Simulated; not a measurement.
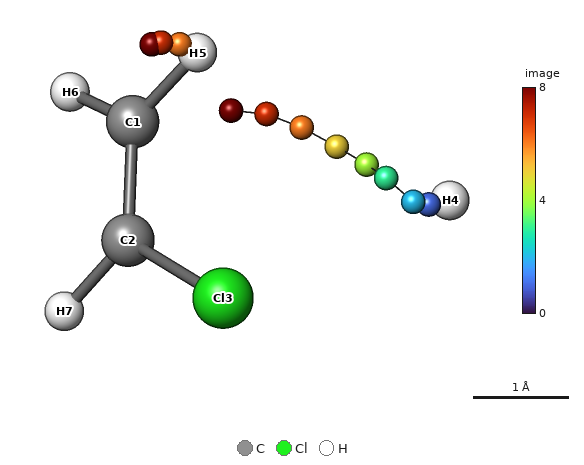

A search for the minimum-energy path of C$_{2}$H$_{4}$Cl (multiplicity 2), made up of C₂H₃Cl and H by the nudged elastic band. Images are numbered from 0 (start) to 8 (end). The start is drawn whole; smaller spheres mark the moving atoms (H) in the later images, joined by lines and coloured by the number of the image. A ball-and-stick model, seen at a tilt.

All numbers below come from an electronic-structure code, UKS SPW92 (LDA)/def2-SVP.

Input
```yaml
crystal:
  periodic: [false, false, false]
  atoms:
    - {symbol: C, position_ang: [0.049732, -0.788770, 0.376520]}
    - {symbol: C, position_ang: [-0.418508, -0.173733, -0.693163]}
    - {symbol: Cl, position_ang: [0.544005, 0.827650, -1.709322]}
    - {symbol: H, position_ang: [0.803733, 2.483419, 1.393248]}
    - {symbol: H, position_ang: [1.083755, -0.701963, 0.684775]}
    - {symbol: H, position_ang: [-0.615554, -1.402964, 0.970916]}
    - {symbol: H, position_ang: [-1.447162, -0.243539, -1.022973]}
basis:
  gaussian: {orbitals: def2-SVP}
magnetization: {spin_polarized: true, initial_magnetization: 1}
hamiltonian: {xc: lda}
neb:
  images: 7
  climbing: false
  max_iterations: 40
  initial_path: idpp
  spring: 10.0
  final_atoms:
    - {symbol: C, position_ang: [0.202214, -0.070098, 0.639969]}
    - {symbol: C, position_ang: [-0.382190, -0.066133, -0.713538]}
    - {symbol: Cl, position_ang: [0.548468, 0.497768, -2.023592]}
    - {symbol: H, position_ang: [0.356281, 0.947386, 1.025861]}
    - {symbol: H, position_ang: [1.177214, -0.566320, 0.651823]}
    - {symbol: H, position_ang: [-0.461133, -0.592247, 1.332547]}
    - {symbol: H, position_ang: [-1.440855, -0.150256, -0.913071]}
```

Launched with:
```bash
dft run in.yaml --threads 2 --pin off --events-out ev --progress --plain --max-ram 4352MiB
```

> What moves, how far, and at what cost in energy?

Forming: C1–H4 (3.51 → 1.10 Å). No barrier shows: the energy is highest at the start, and the end lies 204.4 kJ/mol below the start. The band converged in 10 iterations. The largest component of the band force went from 2.5 to 0.049 eV/Å. The largest force component is 0.74 eV/Å at the start and 0.91 eV/Å at the end; unless such forces sit on atoms held in place, that end is no minimum, and the barrier measured from it can be far off.

Limits of the set-up: the start holds two separate molecules, 3.3 Å apart at their closest, whose relative position is a soft coordinate and is computed without a dispersion correction.

Time and hardware: the run behind this (7 atoms in its input) needed 56 s of wall time on 2 threads of Arm Neoverse V1. The host was shared, so the time is rough. The program was a development build.
